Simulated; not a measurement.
# BCCD(T)/STO-3G (density fitting with def2-universal-jkfit, accuracy low) run of C4H6O2 (methyl acrylate)

What is the vertical singlet–triplet gap of C4H6O2 (methyl acrylate) at BCCD(T)/STO-3G (density fitting with def2-universal-jkfit, accuracy low)? 

Program for the calculation: unnamed code.

## Step 1: The system as given

C4H6O2: 12 atoms, total charge 0, spin state singlet. As SMILES, `C=CC(=O)OC`. The coordinates come from a PBE0-D4/def2-TZVP relaxation.

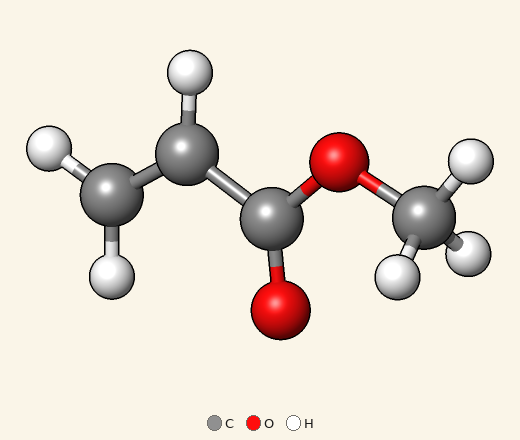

Viewed from a chosen angle; carbon grey, oxygen red, hydrogen white.

## Step 2: Energy and gradient at BCCD(T)/STO-3G (density fitting with def2-universal-jkfit, accuracy low)

Input file run.yaml:

```yaml
basis:
  gaussian:
    orbitals: STO-3G
    fitting: {mean_field: def2-universal-jkfit}
crystal:
  periodic: [false, false, false]
  atoms:
    - symbol: C
      position_ang: [-2.188400, 1.173500, 0.033200]
    - symbol: C
      position_ang: [-0.898000, 1.068600, 0.317400]
    - symbol: C
      position_ang: [-0.132300, -0.126500, -0.095900]
    - symbol: O
      position_ang: [-0.573100, -1.071600, -0.696400]
    - symbol: O
      position_ang: [1.147600, -0.025700, 0.290700]
    - symbol: C
      position_ang: [1.973000, -1.129800, -0.060300]
    - symbol: H
      position_ang: [-2.692500, 0.379400, -0.506600]
    - symbol: H
      position_ang: [-2.765600, 2.041400, 0.327700]
    - symbol: H
      position_ang: [-0.356100, 1.838200, 0.854600]
    - symbol: H
      position_ang: [1.998300, -1.261200, -1.143100]
    - symbol: H
      position_ang: [2.964900, -0.893300, 0.318300]
    - symbol: H
      position_ang: [1.599100, -2.048400, 0.394500]
accuracy: low
correlation:
  method: bccd_t
  electrons: outside_noble_gas
output: {forces: true, orbitals: {seedname: orbitals}}
```

On the command line:

```sh
dft run run.yaml --threads 1 --pin off --max-ram 2610MiB --events-out events.jsonl --progress --plain --runs-dir runs
```

Standard output (excerpt; [...] marks lines left out):

```text
Warning: RAYON_NUM_THREADS=1 ignored (pool sized by the plan → 1); use --threads N
Functional definition: HF
  name "HF"
[...]
562 factors; integrals over basis functions are off by at most 5.1e-3 eV
[...]
mean field -8183.62340219 eV, -300.7426129714 hartree, gradient 1.8e-6 eV, S^2 0.000000; 0 other end points of the search recorded, 0 dependent functions left out; unrestricted orbitals would lower it
[...]
6 core orbitals not correlated: weight in the atoms' cores, before any rotation towards them, 1.000 or more for the frozen orbitals, at most 0.000 for the correlated occupied ones
reference -8183.62340219 eV, -300.7426129714 hartree; 17, 17 occupied and 13, 13 virtual orbitals, 562 factors
second order -8.66261499 eV of doubles, -0.00000000 eV of singles
cycle   1  -9.71031931 eV  change    -1.0e0 eV  update   1.2e-1
[...]
cycle  12  -10.50208221 eV  change   -8.2e-6 eV  update   2.9e-6
perturbative correction -0.28989294 eV, -0.0106533692 hartree
[...]
Total energy: -8194.41537735 eV, -301.1392107434 hartree
Atom 0 at    -2.188400     1.173500     0.033200 Å, force    -1.188964     0.291330    -0.161457 eV/Å
Atom 1 at    -0.898000     1.068600     0.317400 Å, force     0.478382     1.106668     0.693143 eV/Å
Atom 2 at    -0.132300    -0.126500    -0.095900 Å, force    -0.569392     1.759123     0.755379 eV/Å
Atom 3 at    -0.573100    -1.071600    -0.696400 Å, force    -2.418694    -4.867274    -3.131843 eV/Å
Atom 4 at     1.147600    -0.025700     0.290700 Å, force     3.423738     2.832199     2.349221 eV/Å
Atom 5 at     1.973000    -1.129800    -0.060300 Å, force    -0.193456    -0.502700    -0.306928 eV/Å
Atom 6 at    -2.692500     0.379400    -0.506600 Å, force    -0.550518    -0.650794    -0.478715 eV/Å
Atom 7 at    -2.765600     2.041400     0.327700 Å, force    -0.651303     0.724787     0.201745 eV/Å
Atom 8 at    -0.356100     1.838200     0.854600 Å, force     0.475264     0.753064     0.511118 eV/Å
Atom 9 at     1.998300    -1.261200    -1.143100 Å, force     0.231826    -0.344093    -1.196245 eV/Å
Atom 10 at     2.964900    -0.893300     0.318300 Å, force     1.152521     0.072178     0.336549 eV/Å
Atom 11 at     1.599100    -2.048400     0.394500 Å, force    -0.189405    -1.174488     0.428034 eV/Å
Dipole moment:     0.129673     0.066346     0.067909 e Å
```

It took 2 s on 1 thread of Arm Neoverse V2, shared host; peak memory 0.31 GiB.

## Step 3: The triplet, same level

run.yaml, as its differences from that of step 2:

```diff
@@ -31,3 +31,5 @@
       position_ang: [1.599100, -2.048400, 0.394500]
-accuracy: low
+magnetization:
+  spin_polarized: false
+  initial_magnetization: 2
 correlation:
@@ -35,2 +37,3 @@
   electrons: outside_noble_gas
+accuracy: low
 output: {forces: true, orbitals: {seedname: orbitals}}
```

On the command line:

```sh
dft run run.yaml --threads 1 --pin off --max-ram 2610MiB --events-out events.jsonl --progress --plain --runs-dir runs
```

Standard output (excerpt; [...] marks lines left out):

```text
Warning: RAYON_NUM_THREADS=1 ignored (pool sized by the plan → 1); use --threads N
[... 2 set-up lines as earlier in the session ...]
[...]
562 factors; integrals over basis functions are off by at most 5.1e-3 eV
[...]
mean field -8180.51723793 eV, -300.6284635404 hartree, gradient 2.5e-6 eV, S^2 2.000000; 9 other end points of the search recorded, 0 dependent functions left out
[...]
determinant -8180.51723793 eV, -300.6284635404 hartree, with singles and doubles -8189.77442642 eV, -300.9686589423 hartree
determinant -8180.04856872 eV, -300.6112402643 hartree, with singles and doubles -8189.36362428 eV, -300.9535622423 hartree
determinant -8179.50422260 eV, -300.5912359134 hartree, with singles and doubles -8188.99106247 eV, -300.9398708481 hartree
determinant -8180.51723793 eV, -300.6284635404 hartree, with singles and doubles -8189.77831793 eV, -300.9688019527 hartree
[...]
Atom 2 at    -0.132300    -0.126500    -0.095900 Å, force     0.880861    13.840249     7.336573 eV/Å
Atom 3 at    -0.573100    -1.071600    -0.696400 Å, force    -6.001477   -12.977477    -8.232275 eV/Å
Atom 4 at     1.147600    -0.025700     0.290700 Å, force     4.833739     2.088066     2.335827 eV/Å
Atom 5 at     1.973000    -1.129800    -0.060300 Å, force    -0.158573    -0.607152    -0.350980 eV/Å
Atom 6 at    -2.692500     0.379400    -0.506600 Å, force    -0.606350    -0.467158    -0.398929 eV/Å
Atom 7 at    -2.765600     2.041400     0.327700 Å, force    -0.571738     0.608263     0.162736 eV/Å
Atom 8 at    -0.356100     1.838200     0.854600 Å, force     0.723499     0.476483     0.433934 eV/Å
Atom 9 at     1.998300    -1.261200    -1.143100 Å, force     0.313070    -0.343376    -1.244317 eV/Å
Atom 10 at     2.964900    -0.893300     0.318300 Å, force     1.136365     0.077717     0.335186 eV/Å
Atom 11 at     1.599100    -2.048400     0.394500 Å, force    -0.135938    -1.227442     0.484276 eV/Å
Dipole moment:     0.278004    -0.224977    -0.042787 e Å
```

Run time: 14 s. Hardware: 1 thread of Arm Neoverse V2, shared host; peak memory 0.31 GiB.

## Step 4: Results

Level: BCCD(T)/STO-3G (density fitting with def2-universal-jkfit, accuracy low), 6 core orbitals frozen.

| quantity | value |
| --- | --- |
| singlet: total energy | -301.13921 Eh |
| singlet: dipole moment (correlated density) | 0.77 D |
| singlet: HOMO energy (Hartree–Fock orbitals) | -8.69 eV |
| singlet: LUMO energy (Hartree–Fock orbitals) | 6.47 eV |
| singlet: HOMO–LUMO gap (Hartree–Fock orbitals) | 15.17 eV |
| singlet: correlation energy (6 core orbitals frozen) | -396.6 mEh |
| singlet: (T) correction | -10.65 mEh |
| singlet: T1 diagnostic | 0.011 |
| singlet: largest force on an atom | 6.273 eV/Å |
| triplet: total energy | -300.97442 Eh |
| triplet: dipole moment (correlated density) | 1.73 D |
| triplet: correlation energy (6 core orbitals frozen) | -346.0 mEh |
| triplet: (T) correction | -6.57 mEh |
| triplet: ⟨S²⟩ | 2.000 |
| triplet: T1 diagnostic | 0.029 |
| triplet: largest force on an atom | 16.499 eV/Å |
| vertical energy of the triplet above the singlet | 4.484 eV |

What this shows: At this shape the triplet lies 4.48 eV (103 kcal/mol) above the singlet. The largest force (singlet) is 6.27 eV/Å: the shape isn't a stationary point for this species at this level. The restricted solution (singlet) is unstable to spin breaking: an unrestricted one lies lower. Mulliken charges (singlet) run from -0.22 on O4 to +0.25 on C3. The triples (singlet) make up 2.7 % of the correlation energy. The accuracy setting (singlet) is loose, so the last digits carry no meaning.
